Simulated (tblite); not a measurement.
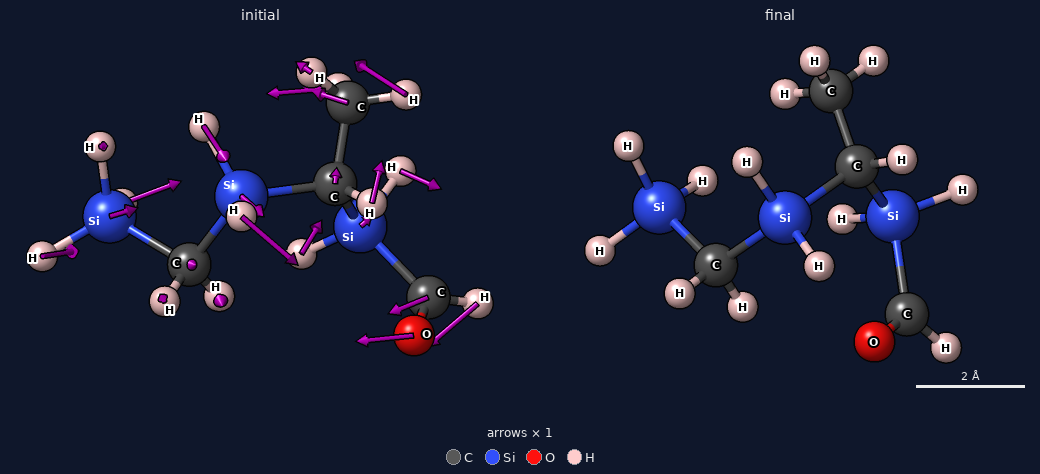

The structure of C₄H₁₄OSi₃ before (left) and after (right) a relaxation, at one scale. The purple arrows give the displacements, at their true length.

Style: ball-and-stick. Shown at a tilt.

Level of theory: GFN2-xTB geometry optimisation, gas phase (tblite 0.8.0). 

Q: Describe what moved and what it gained.

A: The atom that moves furthest after the best rigid fit is an H atom (1.59 Å). Largest moves by element: H 1.59 Å, O 1.11 Å, C 0.84 Å, Si 0.72 Å. Among the contacts that change: C–Si 1.835 → 1.926 Å, C–Si 1.837 → 1.893 Å, C–Si 1.870 → 1.915 Å, C–H 1.126 → 1.090 Å. Among the angles between lasting bonds that change: Si–C–Si 106.8° → 117.6°, C–Si–H 106.7° → 114.0°, Si–C–O 115.6° → 122.9°. Among other motions, groups turn about C–Si by about 60°, C–Si by about 55°, C–Si by about 45°. Over 211 geometry steps the energy falls by 101.2 kJ/mol. Cost: 4 s on 1 thread of Arm Neoverse N1, on a shared host.
